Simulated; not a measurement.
# BiSbS4: what a guessed cell relaxes into, part 2 of 4

The task: take a trial cell of BiSbS4 to zero force and stress.

DFT PBE, scalar-relativistic, plane waves, PAW.

**3. Rough relaxation on the coarse mesh**

Input file input.yaml:

```yaml
crystal:
  lattice:
    - [5.29971492, 0.0, 0.0]
    - [-2.64985746, 4.58968775, 0.0]
    - [0.0, 0.0, 7.59586611]
  atoms:
    - { symbol: Sb, position: [0.0, 0.0, 0.5] }
    - { symbol: Bi, position: [0.0, 0.0, 0.0] }
    - { symbol: S, position: [0.33333333, 0.66666667, 0.35083365] }
    - { symbol: S, position: [0.66666667, 0.33333333, 0.35083365] }
    - { symbol: S, position: [0.66666667, 0.33333333, 0.64916635] }
    - { symbol: S, position: [0.33333333, 0.66666667, 0.64916635] }
basis:
  ecutwfc: 420
kpoints:
  mp_grid: { grid: [6, 6, 2] }
hamiltonian:
  xc: pbe
scf:
  occupations: { method: gaussian, width: 0.1 }
  lower_state_search: "off"
output:
  forces: true
  stress: true
  eigenvalues: true
relax:
  adjacent_minimum: "off"
  f_tol: 0.04
  max_steps: 70
  cell: { stress_tol: 0.4 }
```

Command:

```sh
> dft run input.yaml --threads 1 --pin off --max-ram 2560MiB --backend cpu --events-out ev --progress --plain --runs-dir out
```

What it wrote:

```text
Warning: RAYON_NUM_THREADS=1 ignored (pool sized by the plan → 1); use --threads N
Engine: dft, x86_64-unknown-linux-gnu
Pseudopotentials: kind: paw
Pseudopotential: Sb, paw, valence charge 15, recommended cutoff 420 eV (normal), Sb.paw
Pseudopotential: Bi, paw, valence charge 15, recommended cutoff 420 eV (normal), Bi.paw
Pseudopotential: S, paw, valence charge 6, recommended cutoff 420 eV (normal), S.paw
Functional definition: PBE
  parameter kappa = 0.804
  parameter beta = 0.06672455060314922
  exchange = pbe_x(kappa = kappa, mu = beta*pi^2/3)
  correlation = pbe_c(beta = beta)
Crystal: 6 atoms, lattice volume = 184.762 Å³
Basis set: ecut = 420 eV, 3631 PW (Γ), exchange–correlation on 72×72×108 points (8 copies of the dense FFT grid, shifted against one another)
Bands: 33, of which v1, the nominal top of the filled ones, is band 27 counted from 1 (26 counted from 0)
Symmetry: 24 space group operations
Space group: P6/mmm (ITA 191), of the structure as read, at distance tolerance 5.7e-5 Å
k-points: 14 of 72
Non-local potential: Sb, projectors of the file, l = 0: 2, l = 1: 2, l = 2: 2, l = 3: 2
Non-local potential: Bi, projectors of the file, l = 0: 2, l = 1: 2, l = 2: 2, l = 3: 2
Non-local potential: S, projectors of the file, l = 0: 2, l = 1: 2, l = 2: 2
PAW form: soft (Blöchl's): semilocal exchange-correlation on the pseudo side does not see the compensation charge
PAW one-centre angular grid: Sb, 590 points (default); XC on 64 Gauss nodes
PAW one-centre angular grid: Bi, 590 points (default); XC on 64 Gauss nodes
PAW one-centre angular grid: S, 110 points (default); XC on 64 Gauss nodes
Initial density: superposition of atomic densities (neutral atoms: chi_scale 0, normalization atom), corrected by the library's trained network
Initial wavefunctions: pseudopotential atomic-orbital guess
Functional: x = pbe(κ = 0.804, μ = 0.2195149727645171), c = pbe(β = 0.06672455060314922)
SCF iter   1: F=—  HF=-22484.404727 eV  |F-HF|=—  |Δ(HF+E_count)|=         —  Δρ=9.12e-3  dr2=1.00e0  ethr=1.77e-3  ⟨swp⟩=9.9  Hψ=2106  notcnv=0
preconditioner: auto → LDOS  [metal: Δε(μ)=0.017 eV  Ē_g=6.866 eV  σ=0.100 eV  W_gap=0.09  n_scr=34 (ndim 8)  ℏωp=15.9 eV  f_vac=0.038  D(μ)=10.23/eV (n_scr^D=96)  β→1.0]
SCF iter   2: F=—  HF=-22484.320104 eV  |F-HF|=—  |Δ(HF+E_count)|=   8.46e-2  Δρ=5.17e-3  dr2=1.53e-1  ethr=1.77e-3  ⟨swp⟩=2.1  Hψ=623  notcnv=0  defer=2
SCF iter   3: F=—  HF=-22484.309508 eV  |F-HF|=—  |Δ(HF+E_count)|=   1.06e-2  Δρ=2.76e-3  dr2=8.10e-2  ethr=2.84e-4  ⟨swp⟩=2.0  Hψ=700  notcnv=0  defer=8
SCF iter   4: F=—  HF=-22484.302089 eV  |F-HF|=—  |Δ(HF+E_count)|=   7.42e-3  Δρ=6.74e-4  dr2=2.33e-3  ethr=1.50e-4  ⟨swp⟩=2.4  Hψ=593  notcnv=0  defer=8
SCF iter   5: F=—  HF=-22484.302172 eV  |F-HF|=—  |Δ(HF+E_count)|=   8.29e-5  Δρ=2.75e-4  dr2=2.69e-4  ethr=4.31e-6  ⟨swp⟩=2.0  Hψ=654  notcnv=0  defer=8
SCF iter   6: F=—  HF=-22484.302306 eV  |F-HF|=—  |Δ(HF+E_count)|=   1.34e-4  Δρ=1.19e-4  dr2=6.18e-5  ethr=4.99e-7  ⟨swp⟩=2.0  Hψ=658  notcnv=0  defer=8
SCF iter   7: F=—  HF=-22484.302551 eV  |F-HF|=—  |Δ(HF+E_count)|=   2.45e-4  Δρ=2.52e-5  dr2=1.56e-6  ethr=1.14e-7  ⟨swp⟩=2.2  Hψ=800  notcnv=0  defer=3
SCF iter   8: F=—  HF=-22484.302553 eV  |F-HF|=—  |Δ(HF+E_count)|=   1.87e-6  Δρ=1.10e-5  dr2=3.01e-7  ethr=2.90e-9  ⟨swp⟩=2.0  Hψ=844  notcnv=0  defer=3
SCF iter   9: F=-22484.302553 eV  HF=-22484.302553 eV  |F-HF|=1.51e-8  |Δ(HF+E_count)|=   1.73e-7  Δρ=3.34e-6  dr2=3.26e-8  ethr=1.85e-10  ⟨swp⟩=8.1  Hψ=2079  notcnv=0
SCF 1 converged in 9 iterations: F = -22484.302553 eV  dr2 = 3.26e-8
relax step   1: F+E_penalty+E_count = -22484.30255290 eV  Δ(F+E_penalty+E_count) = +0.000e0 eV  max|allowed force component| = 1.829e0 eV/Å  Δτ_max = 0.0000 Å  P = -6.589 GPa  Ω = 184.762 Å³  (9 SCF iters, dr2 threshold 1.00e-7 eV, accepted)
Crystal: 6 atoms, lattice volume = 162.168 Å³
Basis set: ecut = 420 eV, 3151 PW (Γ), exchange–correlation on 72×72×108 points (8 copies of the dense FFT grid, shifted against one another)
Initial density: handed on by an earlier stage of this run
Initial wavefunctions: those handed on with the density
iter 1 solved again at ethr=1.48e-3 eV; its pass at ethr=3.10e-3 eV (dr2=8.00e-1 eV) is discarded
SCF iter   1: F=—  HF=-22485.149717 eV  |F-HF|=—  |Δ(HF+E_count)|=         —  Δρ=8.64e-3  dr2=7.96e-1  ethr=1.48e-3  ⟨swp⟩=1.0  Hψ=2412  notcnv=0
preconditioner: auto → Kerker (q_TF=auto, 2.271 Å⁻¹)  [metal: Δε(μ)=0.037 eV  Ē_g=7.533 eV  σ=0.100 eV  W_gap=0.20  n_scr=34 (ndim 8)  ℏωp=17.0 eV  f_vac=0.009  D(μ)=7.25/eV (n_scr^D=54)]
SCF iter   2: F=—  HF=-22485.088906 eV  |F-HF|=—  |Δ(HF+E_count)|=   6.08e-2  Δρ=4.86e-3  dr2=2.97e-1  ethr=1.47e-3  ⟨swp⟩=1.0  Hψ=462  notcnv=0
SCF iter   3: F=—  HF=-22485.054416 eV  |F-HF|=—  |Δ(HF+E_count)|=   3.45e-2  Δρ=1.17e-3  dr2=3.20e-3  ethr=5.51e-4  ⟨swp⟩=1.7  Hψ=505  notcnv=0
SCF iter   4: F=—  HF=-22485.055195 eV  |F-HF|=—  |Δ(HF+E_count)|=   7.78e-4  Δρ=3.44e-4  dr2=9.62e-4  ethr=5.93e-6  ⟨swp⟩=2.2  Hψ=734  notcnv=0
SCF iter   5: F=—  HF=-22485.055307 eV  |F-HF|=—  |Δ(HF+E_count)|=   1.13e-4  Δρ=1.77e-4  dr2=1.54e-4  ethr=1.78e-6  ⟨swp⟩=2.0  Hψ=538  notcnv=0
SCF iter   6: F=—  HF=-22485.055513 eV  |F-HF|=—  |Δ(HF+E_count)|=   2.06e-4  Δρ=5.32e-5  dr2=1.19e-5  ethr=2.86e-7  ⟨swp⟩=2.0  Hψ=640  notcnv=0
SCF iter   7: F=—  HF=-22485.055514 eV  |F-HF|=—  |Δ(HF+E_count)|=   2.00e-7  Δρ=1.71e-5  dr2=1.81e-6  ethr=2.20e-8  ⟨swp⟩=2.0  Hψ=836  notcnv=0
SCF iter   8: F=-22485.055513 eV  HF=-22485.055513 eV  |F-HF|=2.98e-8  |Δ(HF+E_count)|=   7.74e-8  Δρ=4.34e-6  dr2=6.85e-8  ethr=1.11e-9  ⟨swp⟩=7.1  Hψ=1909  notcnv=0
SCF 2 converged in 8 iterations: F = -22485.055513 eV  dr2 = 6.85e-8
relax step   2: F+E_penalty+E_count = -22485.05551340 eV  Δ(F+E_penalty+E_count) = -7.530e-1 eV  max|allowed force component| = 6.567e-1 eV/Å  Δτ_max = 0.0289 Å  P = -2.346 GPa  Ω = 162.168 Å³  energy of the carried Pulay correction = +1.880e-3 eV  (8 SCF iters, dr2 threshold 6.00e-7 eV, accepted)
Crystal: 6 atoms, lattice volume = 152.466 Å³
Basis set: ecut = 420 eV, 2981 PW (Γ), exchange–correlation on 72×72×108 points (8 copies of the dense FFT grid, shifted against one another)
iter 1 solved again at ethr=2.63e-4 eV; its pass at ethr=3.10e-3 eV (dr2=1.42e-1 eV) is discarded
SCF iter   1: F=—  HF=-22485.155593 eV  |F-HF|=—  |Δ(HF+E_count)|=         —  Δρ=4.19e-3  dr2=1.42e-1  ethr=2.63e-4  ⟨swp⟩=1.0  Hψ=2387  notcnv=0
preconditioner: auto → Kerker (q_TF=auto, 2.295 Å⁻¹)  [metal: Δε(μ)=0.043 eV  Ē_g=7.888 eV  σ=0.100 eV  W_gap=0.24  n_scr=34 (ndim 8)  ℏωp=17.5 eV  f_vac=0.000  D(μ)=8.59/eV (n_scr^D=96)]
SCF iter   2: F=—  HF=-22485.144162 eV  |F-HF|=—  |Δ(HF+E_count)|=   1.14e-2  Δρ=2.25e-3  dr2=4.30e-2  ethr=2.63e-4  ⟨swp⟩=1.0  Hψ=462  notcnv=0
SCF iter   3: F=—  HF=-22485.139302 eV  |F-HF|=—  |Δ(HF+E_count)|=   4.86e-3  Δρ=4.89e-4  dr2=9.35e-4  ethr=7.96e-5  ⟨swp⟩=1.8  Hψ=480  notcnv=0
SCF iter   4: F=—  HF=-22485.139269 eV  |F-HF|=—  |Δ(HF+E_count)|=   3.25e-5  Δρ=1.54e-4  dr2=1.20e-4  ethr=1.73e-6  ⟨swp⟩=2.1  Hψ=585  notcnv=0
SCF iter   5: F=—  HF=-22485.139350 eV  |F-HF|=—  |Δ(HF+E_count)|=   8.05e-5  Δρ=4.61e-5  dr2=7.00e-6  ethr=2.23e-7  ⟨swp⟩=1.8  Hψ=555  notcnv=0
SCF iter   6: F=-22485.139350 eV  HF=-22485.139350 eV  |F-HF|=5.10e-9  |Δ(HF+E_count)|=   1.76e-7  Δρ=1.07e-5  dr2=2.48e-7  ethr=1.11e-9  ⟨swp⟩=7.1  Hψ=2336  notcnv=0
SCF 3 converged in 6 iterations: F = -22485.139350 eV  dr2 = 2.48e-7
relax step   3: F+E_penalty+E_count = -22485.13934965 eV  Δ(F+E_penalty+E_count) = -8.384e-2 eV  max|allowed force component| = 2.093e-1 eV/Å  Δτ_max = 0.0007 Å  P = +0.834 GPa  Ω = 152.466 Å³  energy of the carried Pulay correction = +2.765e-3 eV  (6 SCF iters, dr2 threshold 6.00e-7 eV, accepted)
[... 12 lines left out ...]
relax step   4: F+E_penalty+E_count = -22485.17250671 eV  Δ(F+E_penalty+E_count) = -3.316e-2 eV  max|allowed force component| = 7.308e-2 eV/Å  Δτ_max = 0.0208 Å  P = +0.322 GPa  Ω = 153.123 Å³  energy of the carried Pulay correction = +2.704e-3 eV  (7 SCF iters, dr2 threshold 6.00e-7 eV, accepted)
[... 13 lines left out ...]
relax step   5: F+E_penalty+E_count = -22485.24317192 eV  Δ(F+E_penalty+E_count) = -7.067e-2 eV  max|allowed force component| = 1.731e-1 eV/Å  Δτ_max = 0.0510 Å  P = +0.194 GPa  Ω = 152.016 Å³  energy of the carried Pulay correction = +2.808e-3 eV  (8 SCF iters, dr2 threshold 6.00e-7 eV, accepted)
[... 13 lines left out ...]
relax step   6: F+E_penalty+E_count = -22485.29278113 eV  Δ(F+E_penalty+E_count) = -4.961e-2 eV  max|allowed force component| = 2.738e-1 eV/Å  Δτ_max = 0.0607 Å  P = +0.439 GPa  Ω = 148.912 Å³  energy of the carried Pulay correction = +3.103e-3 eV  (8 SCF iters, dr2 threshold 6.00e-7 eV, accepted)
[... 12 lines left out ...]
relax step   7: F+E_penalty+E_count = -22485.33420294 eV  Δ(F+E_penalty+E_count) = -4.142e-2 eV  max|allowed force component| = 1.148e-1 eV/Å  Δτ_max = 0.0727 Å  P = +0.931 GPa  Ω = 145.819 Å³  energy of the carried Pulay correction = +3.402e-3 eV  (7 SCF iters, dr2 threshold 6.00e-7 eV, accepted)
[... 11 lines left out ...]
relax step   8: F+E_penalty+E_count = -22485.34295402 eV  Δ(F+E_penalty+E_count) = -8.751e-3 eV  max|allowed force component| = 6.309e-2 eV/Å  Δτ_max = 0.0147 Å  P = -0.175 GPa  Ω = 149.419 Å³  energy of the carried Pulay correction = +3.054e-3 eV  (6 SCF iters, dr2 threshold 6.00e-7 eV, accepted)
[... 11 lines left out ...]
relax step   9: F+E_penalty+E_count = -22485.34370843 eV  Δ(F+E_penalty+E_count) = -7.544e-4 eV  max|allowed force component| = 2.114e-2 eV/Å  Δτ_max = 0.0015 Å  P = -0.001 GPa  Ω = 149.427 Å³  energy of the carried Pulay correction = +3.053e-3 eV  (6 SCF iters, dr2 threshold 5.07e-7 eV, accepted)
Basis set: ecut = 420 eV, 2893 PW (Γ), exchange–correlation on 80×80×80 points (8 copies of the dense FFT grid, shifted against one another)
Initial wavefunctions: pseudopotential atomic-orbital guess (no wavefunctions were taken with the density)
iter 1 solved again at ethr=2.46e-7 eV; its pass at ethr=3.10e-3 eV (dr2=1.33e-4 eV) is discarded
SCF iter   1: F=—  HF=-22485.341858 eV  |F-HF|=—  |Δ(HF+E_count)|=         —  Δρ=1.17e-4  dr2=2.59e-6  ethr=2.46e-7  ⟨swp⟩=3.1  Hψ=3508  notcnv=0
preconditioner: auto → Kerker (q_TF=auto, 2.303 Å⁻¹)  [metal: Δε(μ)=0.072 eV  Ē_g=7.746 eV  σ=0.100 eV  W_gap=0.35  n_scr=22 (ndim 8)  ℏωp=17.7 eV  f_vac=0.003  D(μ)=5.47/eV (n_scr^D=52)]
SCF iter   2: F=—  HF=-22485.341886 eV  |F-HF|=—  |Δ(HF+E_count)|=   2.78e-5  Δρ=6.14e-5  dr2=6.93e-7  ethr=4.79e-9  ⟨swp⟩=2.1  Hψ=779  notcnv=0
SCF iter   3: F=—  HF=-22485.341910 eV  |F-HF|=—  |Δ(HF+E_count)|=   2.44e-5  Δρ=4.87e-6  dr2=1.25e-8  ethr=1.28e-9  ⟨swp⟩=2.0  Hψ=778  notcnv=0
iter 4 did not close the SCF: its close was put off for the readings that it lacked (scf_convergence_deferred on its scf_iter line)
SCF iter   4: F=-22485.341910 eV  HF=-22485.341910 eV  |F-HF|=1.31e-10  |Δ(HF+E_count)|=   5.32e-8  Δρ=9.01e-7  dr2=1.73e-9  ethr=2.32e-11  ⟨swp⟩=2.1  Hψ=854  notcnv=0
iter 5 did not close the SCF: its close was put off for the readings that it lacked (scf_convergence_deferred on its scf_iter line)
SCF iter   5: F=-22485.341910 eV  HF=-22485.341910 eV  |F-HF|=2.91e-11  |Δ(HF+E_count)|=  7.53e-10  Δρ=2.02e-7  dr2=1.02e-10  ethr=3.20e-12  ⟨swp⟩=2.0  Hψ=509  notcnv=0
SCF iter   6: F=-22485.341910 eV  HF=-22485.341910 eV  |F-HF|=3.64e-12  |Δ(HF+E_count)|=  7.28e-11  Δρ=6.67e-8  dr2=1.50e-11  ethr=1.00e-12  ⟨swp⟩=2.9  Hψ=1414  notcnv=0
SCF 10 converged in 6 iterations: F = -22485.341910 eV  dr2 = 1.50e-11
relax step  10: F+E_penalty+E_count = -22485.34191046 eV  Δ(F+E_penalty+E_count) = +1.798e-3 eV  max|allowed force component| = 2.082e-2 eV/Å  Δτ_max = 0.0000 Å  P = -0.003 GPa  Ω = 149.427 Å³  stress off target by 5.84e-2 GPa  SCF on the basis re-selected at this cell (its energy is not comparable with the rows above)  (6 SCF iters)
basis re-selected at this cell: Δ(F+E_penalty+E_count) = +1.798e-3 eV, ΔP = -0.002 GPa vs the last step (what re-selecting the basis moved, of the pressure what is left beyond the Pulay correction that the steps carried, after the strain that the cell walked since its last selection, with what the two solves' SCF thresholds leave and, on support functions, any second-order correction that the steps lacked; it is no measure of the basis error at this ecutwfc). The dense FFT grid was sized anew with the basis: this SCF ran on 40×40×40 points, the steps before it on 36×36×54, so part of this shift can come from that change (see relax.cell in the input reference). This SCF's stress stands 5.84e-2 GPa from its target on what of the cell is left free (relax.cell.stress_tol is 4.00e-1 GPa) and its largest allowed force component is 2.08e-2 eV/Å (relax.f_tol is 4.00e-2 eV/Å): within both
SCF converged after 6 iterations
Free energy (F): -22485.341910 eV
Harris-Foulkes:  -22485.341910 eV  (|F-HF|=3.64e-12)
Internal energy: -22485.314572 eV  (E = F + TS)
E sigma→0 (E₀):  -22485.328241 eV
Entropy (-TS):   -0.027339 eV (-4.556 meV/atom)
Fermi energy:    7.707136 eV
--- Per-component energies (eV) ---
  E_band       = -334.671163
  E_kinetic    = 926.794024
  E_local      = -4004.752651  (includes V_loc(G=0)·N_el)
  E_nonlocal   = 1037.892497
  E_hartree    = 1543.317581
  E_xc         = -672.870598
  E_vxc        = -583.105313  (∫ρ·V_xc dr)
  E_paw        = -17638.022067  (= ΣΔE_a)
  E_vpaw       = -798.134262  (= ΣTr[D̂ρ^β])
  E_aug_tail   = -0.000424  (compensation charges beyond the density's cutoff)
  E_ewald      = -3677.672934
  E_smearing   = -0.027339  (= −TS)
  E_closure    = -0.000000  (closes the sum)
  Σ components = -22485.341910   (vs F -22485.341910, Δ=0.00e0)
--- Forces (eV/Å), atoms counted from 1 ---
  atom   1  Sb     0.00000000     0.00000000     0.00000000
  atom   2  Bi     0.00000000     0.00000000     0.00000000
  atom   3  S      0.00000000     0.00000000     0.02082064
  atom   4  S     -0.00000000    -0.00000000     0.02082064
  atom   5  S     -0.00000000    -0.00000000    -0.02082064
  atom   6  S      0.00000000     0.00000000    -0.02082064
  max |Σ_I F_I| component: 1.39e-17 eV/Å
--- Stress (GPa, compression-positive) ---
        0.024210       0.000000      -0.000000
        0.000000       0.024210       0.000000
       -0.000000       0.000000      -0.058419
  P = ⅓ Tr σ = -0.0033 GPa (-0.033 kbar)
--- Band table (eV; the first three rows and the last of 14) ---
  k-point 0: bands = ["-22.4372", "-22.4372", "-22.3606", "-22.3514", "-22.3514", "-15.5678", "-15.4692", "-15.4692", "-15.3154", "-15.3154", "-8.5825", "-7.1418", "-4.0008", "-3.6443", "-2.4191", "-0.4970", "2.2055", "2.2553", "2.2553", "3.0489", "3.0689", "3.0689", "3.7348", "5.4875", "5.4875", "7.3312", "7.3312", "7.9438", "7.9438", "9.2141", "9.2141", "10.4274", "11.8054"]
  k-point 1: bands = ["-22.4372", "-22.4372", "-22.3563", "-22.3510", "-22.3510", "-15.5740", "-15.4705", "-15.4705", "-15.3154", "-15.3154", "-8.5226", "-7.1204", "-4.6494", "-2.5696", "-2.5636", "-1.7425", "2.3203", "2.3203", "2.3477", "3.3156", "3.3156", "3.5299", "5.2501", "5.2501", "5.9569", "5.9569", "7.1858", "8.6329", "9.1472", "9.1472", "9.4519", "9.4519", "9.4586"]
  k-point 2: bands = ["-22.4372", "-22.4371", "-22.3605", "-22.3514", "-22.3514", "-15.5677", "-15.4693", "-15.4692", "-15.3155", "-15.3152", "-8.4952", "-7.2302", "-3.9134", "-3.7153", "-2.5301", "-0.6009", "1.8127", "2.0843", "2.1416", "2.9885", "3.4923", "3.7252", "4.0121", "5.3490", "5.6314", "7.5787", "7.7113", "7.7318", "7.8190", "8.6340", "9.0412", "10.5297", "11.7280"]
  k-point 13: bands = ["-22.4371", "-22.4371", "-22.3560", "-22.3511", "-22.3511", "-15.5736", "-15.4709", "-15.4709", "-15.3151", "-15.3151", "-7.8227", "-7.8227", "-3.4489", "-3.4489", "-3.3047", "-2.7144", "2.6165", "2.6165", "3.0923", "3.2137", "3.2137", "4.7983", "5.6075", "5.6075", "5.6899", "7.9239", "7.9239", "8.0462", "8.2102", "8.5126", "8.6367", "8.6367", "10.5083"]
--- Relaxed structure (9 steps of the walk, 9 accepted, 1 SCFs on fresh bases) ---
  F+E_penalty+E_count = -22485.34191046 eV   max|allowed force component| = 2.082e-2 eV/Å   (the final SCF, on the basis selected at the relaxed cell)
  cell:  # Å, volume = 149.4266 Å³
    - [5.3867279003095545, -2.9867859101739034e-33, 0.0]
    - [-2.6933639501547773, 4.665043204942483, 0.0]
    - [0.0, 0.0, 5.94630713736961]
  atoms:
    - { symbol: Sb, position: [-1.9959040893555612e-34, 3.92229191793845e-34, 0.5000000000000001] }
    - { symbol: Bi, position: [4.555648532429567e-36, 2.9781443834569813e-34, 6.875108629499676e-19] }
    - { symbol: S, position: [0.3333333333333334, 0.6666666666666669, 0.32925090960931847] }
    - { symbol: S, position: [0.6666666666666666, 0.3333333333333334, 0.32925090960931847] }
    - { symbol: S, position: [0.6666666666666666, 0.3333333333333334, 0.6707490903906816] }
    - { symbol: S, position: [0.3333333333333334, 0.6666666666666669, 0.6707490903906816] }
```

Run time: 66 s. Hardware: 1 thread of Intel Xeon Platinum 8259CL at 2.50GHz (Skylake/Cascade Lake), shared host; peak memory 0.5 GiB.

Step by step:

```
step  E - E(step 1) (eV/cell)  largest force component (eV/Å)  pressure (GPa)  volume (Å³)
   1                   0.0000                          1.8292           -6.59       184.76
   2                  -0.7530                          0.6567           -2.35       162.17
   3                  -0.8368                          0.2093            0.83       152.47
   4                  -0.8700                          0.0731            0.32       153.12
   5                  -0.9406                          0.1731            0.19       152.02
   6                  -0.9902                          0.2738            0.44       148.91
   7                  -1.0316                          0.1148            0.93       145.82
   8                  -1.0404                          0.0631           -0.17       149.42
   9                  -1.0412                          0.0211            0.00       149.43
  10                  -1.0394                          0.0208            0.00       149.43
```

Step 1 is the start. Step 10 repeats the geometry before it on a plane-wave basis chosen anew for that cell, so its energy need not be comparable with the rows above.

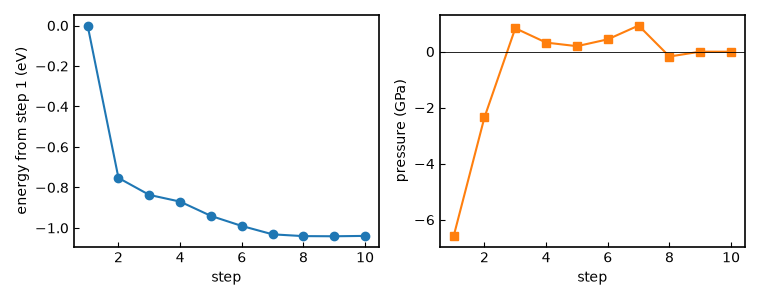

Energy and pressure along the relaxation.

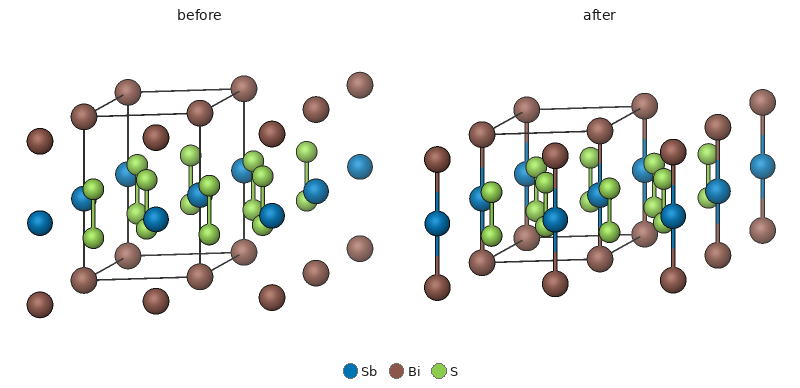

The structure before (left) and after (right) the relaxation, drawn at the same scale.

|  | before | after | change |
| --- | --- | --- | --- |
| a (Å) | 5.300 | 5.387 | +1.6 % |
| b (Å) | 5.300 | 5.387 | +1.6 % |
| c (Å) | 7.596 | 5.946 | -21.7 % |
| volume (Å³/atom) | 30.79 | 24.90 | -19.1 % |
| shortest distance (Å) | 2.266 | 2.031 | -10.4 % |
| space group (0.01 Å) | P6/mmm | P6/mmm | same |

The run keeps the 24 symmetry operations of the start, so it could not have lowered the symmetry.

**4. Another rough relaxation**

The end of the coarse run is made exact in the group found at a tolerance of 0.06 Å and reduced to its primitive cell.

Input file input.yaml:

```yaml
crystal:
  lattice:
    - [5.3867279003, 0.0, 0.0]
    - [-2.6933639502, 4.6650432049, 0.0]
    - [0.0, 0.0, 5.9463071374]
  atoms:
    - { symbol: Sb, position: [0.0, 0.0, 0.5] }
    - { symbol: Bi, position: [0.0, 0.0, 0.0] }
    - { symbol: S, position: [0.3333333333, 0.6666666667, 0.3292509096] }
    - { symbol: S, position: [0.6666666667, 0.3333333333, 0.3292509096] }
    - { symbol: S, position: [0.6666666667, 0.3333333333, 0.6707490904] }
    - { symbol: S, position: [0.3333333333, 0.6666666667, 0.6707490904] }
basis:
  ecutwfc: 420
kpoints:
  mp_grid: { grid: [6, 6, 4] }
hamiltonian:
  xc: pbe
scf:
  occupations: { method: gaussian, width: 0.1 }
  lower_state_search: "off"
output:
  forces: true
  stress: true
  eigenvalues: true
relax:
  adjacent_minimum: "off"
  f_tol: 0.04
  max_steps: 70
  cell: { stress_tol: 0.4 }
```

Command:

```sh
> dft run input.yaml --threads 1 --pin off --max-ram 2560MiB --backend cpu --events-out ev --progress --plain --runs-dir out
```

What it wrote, cut to the lines that bear on the results:

```text
[...]
relax step   6: F+E_penalty+E_count = -22485.92232018 eV  Δ(F+E_penalty+E_count) = -2.904e-3 eV  max|allowed force component| = 3.112e-2 eV/Å  Δτ_max = 0.0000 Å  P = -0.072 GPa  Ω = 164.788 Å³  stress off target by 2.54e-1 GPa  SCF on the basis re-selected at this cell (its energy is not [...]
SCF converged after 6 iterations
Free energy (F): -22485.922320 eV
[...]
E sigma→0 (E₀):  -22485.909271 eV
[...]
    - { symbol: Bi, position: [1.5326757141112956e-34, 4.088291451351814e-34, -4.86218711292274e-20] }
    - { symbol: S, position: [0.33333333333333337, 0.6666666666666666, 0.32634078504968594] }
    - { symbol: S, position: [0.6666666666666667, 0.33333333333333326, 0.32634078504968594] }
    - { symbol: S, position: [0.6666666666666667, 0.33333333333333326, 0.673659214950314] }
    - { symbol: S, position: [0.33333333333333337, 0.6666666666666666, 0.673659214950314] }
```

Wall time 44 s (1 thread of Intel Xeon Platinum 8259CL at 2.50GHz (Skylake/Cascade Lake), shared host); peak memory 0.5 GiB.

(Continued in part 3 of 4.)
